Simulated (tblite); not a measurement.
# Geometry relaxation, with input and output: C2H11NOSi2

- system: C2H11NOSi2, SMILES CN(C)[SiH2]O[SiH3]
- method: GFN2-xTB geometry optimisation, gas phase (tblite 0.8.0)

It belongs to a series of runs on one base structure; here: constitutional isomer.

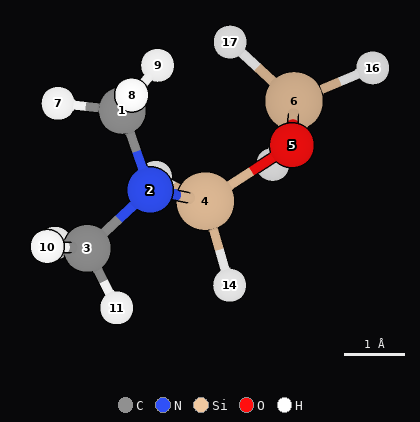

The input geometry (ball-and-stick view, seen at a tilt; atoms are numbered from 1 in the order of the input). Bond lengths as drawn: C–H 1.11 to 1.13 Å, C–N 1.43 to 1.44 Å, H–Si 1.46 to 1.48 Å, N–Si 1.79 Å and O–Si 1.73 Å.

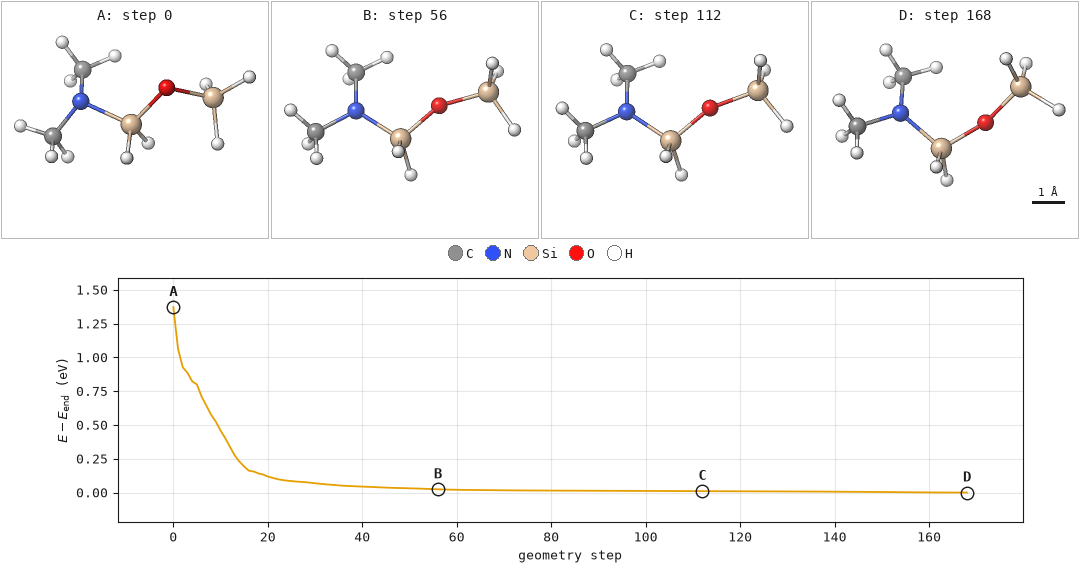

Frames of the relaxation (ball-and-stick view, seen at a tilt) above the curves, on which the letters mark them (steps are counted from 0).

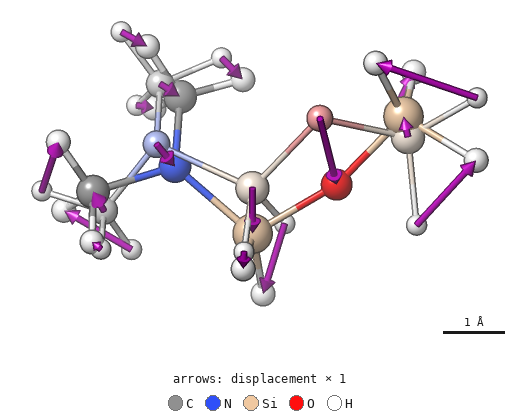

Start (faint) and end (solid) with the displacements as pink arrows, at true length (ball-and-stick view, seen at a tilt). The two geometries are laid on each other by the best rigid fit. The atom that moves furthest after the best rigid fit is H16 (1.84 Å). Largest moves by element: H 1.84 Å, O 1.60 Å, Si 0.87 Å, N 0.55 Å, C 0.45 Å. Among the contacts that change: O5–Si6 1.730 → 1.614 Å, Si4–O5 1.733 → 1.618 Å, N2–Si4 1.788 → 1.717 Å, C1–H8 1.128 → 1.095 Å. Among the angles that change: Si4–O5–Si6 104.1° → 160.2°, C3–N2–Si4 105.8° → 120.3°, C1–N2–Si4 112.9° → 122.9°. After 168 geometry steps the energy has fallen by 1.372 eV. Largest force component: 3.1 eV/Å at the start, 0.007 eV/Å at the end. (Atoms are counted from 1 in the order of the input.)

The input and output of the run follow.

**Input file**
```
{"job": {"kind": "relax", "xc": "GFN2-xTB", "basis": "xTB"}, "charge": 0, "multiplicity": 1}
C     -1.070300     1.470600     0.506600
N     -1.186800     0.047400     0.613200
C     -2.267800    -0.510600    -0.163200
Si     0.287400    -0.813800     0.082100
O      1.652500    -0.439600     1.082700
Si     2.938500    -0.166300    -0.042400
H     -1.618300     1.883600    -0.365900
H     -1.520200     1.928000     1.434300
H     -0.011400     1.820600     0.497000
H     -3.248000    -0.036300     0.058000
H     -2.324300    -1.595100     0.099000
H     -2.011700    -0.491900    -1.245700
H      0.578000    -0.455300    -1.304000
H      0.082500    -2.280800     0.171000
H      2.828900    -1.256500    -1.023000
H      4.243600    -0.176500     0.626200
H      2.640500     1.084600    -0.736900
```

The first line tells a small driver script what to run in tblite; the rest is the geometry in Å.

Command:
```bash
OMP_NUM_THREADS=1 python <driver script> task.json out
```

**What the program printed**
```
step      E/eV     max force
  0    -555.77612    3.154
  1    -556.08561    2.033
  2    -556.22119    0.685
  3    -556.26186    0.692
  4    -556.32528    0.439
  5    -556.34834    0.522
  6    -556.43895    1.062
  7    -556.50548    0.993
  8    -556.57203    0.548
  9    -556.62348    0.499
 10    -556.68921    0.634
 11    -556.74599    0.800
 12    -556.81050    0.700
 13    -556.87317    0.474
 14    -556.91934    0.427
 15    -556.95539    0.548
 16    -556.98631    0.432
 17    -556.99202    0.488
 18    -557.00616    0.248
 19    -557.01451    0.195
 20    -557.02917    0.240
 21    -557.03842    0.225
 22    -557.04832    0.252
 23    -557.05465    0.204
 24    -557.05954    0.147
 25    -557.06339    0.143
 26    -557.06644    0.144
 27    -557.06873    0.118
 28    -557.07124    0.144
 29    -557.07474    0.187
 30    -557.07898    0.181
 31    -557.08289    0.164
 32    -557.08609    0.155
 33    -557.08909    0.123
 34    -557.09241    0.129
 35    -557.09556    0.170
 36    -557.09767    0.134
 37    -557.09924    0.094
 38    -557.10079    0.080
 39    -557.10268    0.088
 40    -557.10449    0.091
 41    -557.10577    0.116
 42    -557.10683    0.120
 43    -557.10818    0.106
 44    -557.10988    0.095
 45    -557.11154    0.086
 46    -557.11271    0.093
 47    -557.11359    0.082
 48    -557.11456    0.075
 49    -557.11559    0.079
 50    -557.11652    0.068
 51    -557.11740    0.076
 52    -557.11847    0.081
 53    -557.11995    0.098
 54    -557.12170    0.125
 55    -557.12312    0.110
 56    -557.12441    0.066
 57    -557.12520    0.064
 58    -557.12605    0.080
 59    -557.12684    0.073
 60    -557.12746    0.044
 61    -557.12794    0.050
 62    -557.12835    0.042
 63    -557.12871    0.047
 64    -557.12904    0.044
 65    -557.12937    0.044
 66    -557.12976    0.061
 67    -557.13029    0.073
 68    -557.13098    0.055
 69    -557.13143    0.038
 70    -557.13167    0.039
 71    -557.13181    0.034
 72    -557.13197    0.028
 73    -557.13215    0.036
 74    -557.13236    0.033
 75    -557.13254    0.032
 76    -557.13268    0.034
 77    -557.13284    0.034
 78    -557.13303    0.040
 79    -557.13325    0.033
 80    -557.13343    0.030
 81    -557.13357    0.029
 82    -557.13372    0.033
 83    -557.13390    0.043
 84    -557.13407    0.030
 85    -557.13416    0.019
 86    -557.13421    0.018
 87    -557.13427    0.026
 88    -557.13438    0.039
 89    -557.13452    0.042
 90    -557.13464    0.027
 91    -557.13472    0.018
 92    -557.13478    0.020
 93    -557.13488    0.024
 94    -557.13504    0.033
 95    -557.13520    0.026
 96    -557.13530    0.016
 97    -557.13534    0.017
 98    -557.13538    0.018
 99    -557.13546    0.026
100    -557.13557    0.027
101    -557.13567    0.018
102    -557.13574    0.021
103    -557.13578    0.021
104    -557.13582    0.019
105    -557.13588    0.015
106    -557.13596    0.016
107    -557.13603    0.021
108    -557.13609    0.024
109    -557.13616    0.025
110    -557.13624    0.022
111    -557.13634    0.019
112    -557.13645    0.026
113    -557.13657    0.027
114    -557.13672    0.028
115    -557.13689    0.029
116    -557.13705    0.030
117    -557.13721    0.029
118    -557.13740    0.027
119    -557.13762    0.036
120    -557.13780    0.035
121    -557.13794    0.025
122    -557.13810    0.031
123    -557.13831    0.034
124    -557.13853    0.046
125    -557.13877    0.040
126    -557.13892    0.044
127    -557.13906    0.031
128    -557.13918    0.032
129    -557.13942    0.060
130    -557.13961    0.042
131    -557.13980    0.048
132    -557.13997    0.051
133    -557.14008    0.030
134    -557.14022    0.031
135    -557.14038    0.027
136    -557.14049    0.039
137    -557.14068    0.041
138    -557.14085    0.037
139    -557.14100    0.025
140    -557.14108    0.019
141    -557.14119    0.023
142    -557.14128    0.026
143    -557.14147    0.034
144    -557.14177    0.039
145    -557.14200    0.095
146    -557.14245    0.056
147    -557.14280    0.045
148    -557.14321    0.033
149    -557.14345    0.040
150    -557.14377    0.042
151    -557.14408    0.069
152    -557.14435    0.048
153    -557.14462    0.053
154    -557.14491    0.035
155    -557.14535    0.049
156    -557.14575    0.070
157    -557.14613    0.078
158    -557.14651    0.076
159    -557.14683    0.053
160    -557.14707    0.044
161    -557.14727    0.044
162    -557.14745    0.044
163    -557.14762    0.026
164    -557.14773    0.027
165    -557.14780    0.021
166    -557.14783    0.020
167    -557.14786    0.016
168    -557.14788    0.009
```

**Trajectory as extended XYZ (Å, eV, eV/Å), 6 of the 169 frames kept, from step=0 to step=168**
```
17
Properties=species:S:1:pos:R:3:forces:R:3 step=0 energy=-555.77612
C    -1.0703    1.4706    0.5066   -0.2120   1.5490   0.9090
N    -1.1868    0.0474    0.6132    1.6960  -1.2680  -0.8210
C    -2.2678   -0.5106   -0.1632   -0.3310  -0.9150  -0.0330
Si    0.2874   -0.8138    0.0821    0.0710   0.1530   2.0550
O     1.6525   -0.4396    1.0827   -0.2060  -0.0060  -3.1470
Si    2.9385   -0.1663   -0.0424   -0.6790  -0.3760   1.2230
H    -1.6183    1.8836   -0.3659    0.4290  -0.2080   0.3100
H    -1.5202    1.9280    1.4343    0.1690  -0.2170  -0.7260
H    -0.0114    1.8206    0.4970   -0.7360  -0.3110  -0.1510
H    -3.2480   -0.0363    0.0580    0.7290  -0.1770  -0.2150
H    -2.3243   -1.5951    0.0990   -0.2070   0.8140  -0.1050
H    -2.0117   -0.4919   -1.2457   -0.6730   0.2600   0.3840
H     0.5780   -0.4553   -1.3040   -0.1860   0.0200  -0.1410
H     0.0825   -2.2808    0.1710    0.0890   0.5230   0.1010
H     2.8289   -1.2565   -1.0230    0.3450   0.0910   0.1430
H     4.2436   -0.1765    0.6262   -0.4370   0.0090   0.1100
H     2.6405    1.0846   -0.7369    0.1380   0.0600   0.1040
17
Properties=species:S:1:pos:R:3:forces:R:3 step=34 energy=-557.09241
C    -1.0302    1.4260    0.4927    0.0070  -0.0060  -0.0100
N    -1.1140    0.0099    0.2265   -0.0530   0.0580   0.0050
C    -2.4557   -0.4566   -0.0306    0.0220   0.0070   0.0350
Si    0.1862   -0.9766   -0.2976   -0.0930   0.0360   0.0820
O     1.5622   -0.2068    0.0727   -0.0020   0.0250   0.0320
Si    3.1613   -0.0332   -0.0691    0.1100  -0.0040   0.0220
H    -1.3544    2.0335   -0.3623   -0.0530  -0.0450   0.0330
H    -1.6641    1.6623    1.3546    0.0250   0.0730  -0.0570
H    -0.0036    1.6939    0.7300    0.0070  -0.0780  -0.0160
H    -3.1717    0.0447    0.6260    0.0950   0.0100   0.0180
H    -2.5036   -1.5261    0.1686    0.0060   0.0120  -0.0920
H    -2.7682   -0.2789   -1.0683    0.0270  -0.0070   0.0570
H     0.2234   -1.2341   -1.7390    0.0130  -0.0190  -0.0950
H     0.1131   -2.2117    0.4806    0.0510  -0.0660   0.0010
H     3.6944   -1.1047   -0.9104   -0.0260   0.0180  -0.0190
H     3.7307   -0.1147    1.2749   -0.0860  -0.0050   0.0240
H     3.3874    1.2852   -0.6604   -0.0490  -0.0090  -0.0210
17
Properties=species:S:1:pos:R:3:forces:R:3 step=67 energy=-557.13029
C    -0.9603    1.4009    0.3900   -0.0260  -0.0090  -0.0080
N    -1.0997   -0.0227    0.2052    0.0350  -0.0010  -0.0220
C    -2.4698   -0.4373    0.0543    0.0450   0.0260  -0.0140
Si    0.1627   -1.0322   -0.3617    0.0280  -0.0630   0.0230
O     1.5376   -0.2244   -0.0827   -0.0170  -0.0140   0.0030
Si    3.1325    0.0045   -0.0009   -0.0220  -0.0120   0.0230
H    -1.3545    1.9586   -0.4673    0.0000   0.0280  -0.0250
H    -1.5149    1.7122    1.2789   -0.0040   0.0190   0.0540
H     0.0898    1.6465    0.5206   -0.0230  -0.0120  -0.0110
H    -3.0497   -0.1582    0.9389   -0.0010   0.0030   0.0020
H    -2.5153   -1.5152   -0.0721    0.0160  -0.0050   0.0210
H    -2.9332    0.0328   -0.8217   -0.0330  -0.0040   0.0030
H     0.1479   -1.3307   -1.7998    0.0070   0.0200  -0.0230
H     0.1672   -2.2588    0.4386   -0.0150   0.0110  -0.0040
H     3.7977   -1.0381   -0.7794    0.0140  -0.0060   0.0020
H     3.4968   -0.0584    1.4136   -0.0040  -0.0080  -0.0070
H     3.3579    1.3328   -0.5656    0.0000   0.0250  -0.0150
17
Properties=species:S:1:pos:R:3:forces:R:3 step=101 energy=-557.13567
C    -0.9514    1.4042    0.3512   -0.0010   0.0100   0.0070
N    -1.0926   -0.0176    0.1605   -0.0120   0.0000  -0.0010
C    -2.4663   -0.4360    0.0801   -0.0130  -0.0050   0.0090
Si    0.1588   -1.0453   -0.3966   -0.0020  -0.0060   0.0020
O     1.5422   -0.2958   -0.0185    0.0070  -0.0090  -0.0100
Si    3.1258    0.0033    0.0361    0.0030   0.0050   0.0040
H    -1.4195    1.9704   -0.4637    0.0090  -0.0130  -0.0070
H    -1.4310    1.7023    1.2894    0.0110   0.0060   0.0000
H     0.1040    1.6567    0.3964   -0.0100   0.0010   0.0060
H    -3.0044   -0.1406    0.9863    0.0000  -0.0020  -0.0030
H    -2.5161   -1.5171   -0.0203    0.0120   0.0140   0.0000
H    -2.9771    0.0165   -0.7795    0.0110  -0.0110   0.0040
H     0.1954   -1.2720   -1.8486    0.0020   0.0020  -0.0020
H     0.0914   -2.3007    0.3530   -0.0010   0.0110  -0.0100
H     3.8286   -1.0165   -0.7412   -0.0020   0.0000   0.0030
H     3.5008   -0.0348    1.4478   -0.0070  -0.0030   0.0000
H     3.3042    1.3350   -0.5434   -0.0060  -0.0010  -0.0010
17
Properties=species:S:1:pos:R:3:forces:R:3 step=134 energy=-557.14022
C    -0.8659    1.3853    0.2487    0.0060  -0.0030   0.0030
N    -1.0405   -0.0439    0.1621   -0.0070   0.0010   0.0060
C    -2.4226   -0.4388    0.2456   -0.0050   0.0000  -0.0040
Si    0.1122   -1.0742   -0.5834   -0.0010   0.0200  -0.0160
O     1.5743   -0.4726   -0.2505    0.0090   0.0060  -0.0050
Si    3.0558    0.0314    0.1347   -0.0060  -0.0190  -0.0240
H    -1.3398    1.9083   -0.5920   -0.0080  -0.0100   0.0060
H    -1.3137    1.7573    1.1752    0.0110  -0.0050   0.0050
H     0.1956    1.6175    0.2519   -0.0020   0.0000  -0.0030
H    -2.8564   -0.0915    1.1883    0.0040   0.0100  -0.0130
H    -2.4968   -1.5220    0.2043    0.0050   0.0020  -0.0010
H    -3.0149   -0.0200   -0.5777   -0.0040  -0.0010   0.0010
H     0.0726   -1.1436   -2.0514    0.0040   0.0050   0.0060
H    -0.0187   -2.3858    0.0446    0.0080  -0.0060   0.0190
H     3.9895   -0.9109   -0.4804    0.0060   0.0130   0.0100
H     3.1639    0.0371    1.5930   -0.0090   0.0070  -0.0070
H     3.1984    1.3785   -0.4239   -0.0100  -0.0200   0.0160
17
Properties=species:S:1:pos:R:3:forces:R:3 step=168 energy=-557.14788
C    -0.7803    1.3706    0.2062    0.0010   0.0030   0.0010
N    -0.9794   -0.0556    0.1285    0.0000   0.0010   0.0000
C    -2.3583   -0.4277    0.3123   -0.0030  -0.0020  -0.0010
Si    0.0993   -1.1045   -0.6980    0.0040   0.0000  -0.0070
O     1.6049   -0.5406   -0.5186   -0.0040  -0.0010  -0.0020
Si    2.9308    0.0515    0.1856    0.0070   0.0050   0.0020
H    -1.3519    1.9032   -0.5643    0.0020   0.0010   0.0020
H    -1.1053    1.7376    1.1850    0.0020  -0.0030  -0.0030
H     0.2747    1.5968    0.0797    0.0000   0.0000  -0.0020
H    -2.7223   -0.0488    1.2715   -0.0070   0.0020   0.0060
H    -2.4488   -1.5103    0.3039    0.0000  -0.0020  -0.0020
H    -2.9983   -0.0201   -0.4802   -0.0020  -0.0020   0.0000
H    -0.0367   -1.1802   -2.1580    0.0000   0.0040   0.0030
H    -0.0072   -2.4053   -0.0412    0.0000  -0.0030   0.0040
H     4.0205   -0.8223   -0.2408    0.0020  -0.0020   0.0010
H     2.7651    0.0509    1.6386   -0.0020   0.0010   0.0000
H     3.0862    1.4170   -0.3211    0.0000  -0.0020  -0.0020
```

**Results in brief**

| quantity | value |
| --- | --- |
| outcome | converged |
| total energy | −557.1479 eV |
| hardware | 1 CPU thread, shared host |
| wall time | 4 s |
| peak memory | 0.18 GiB |

Hardware: one thread of Intel Xeon at 2.5 GHz. The machine was shared with other jobs.
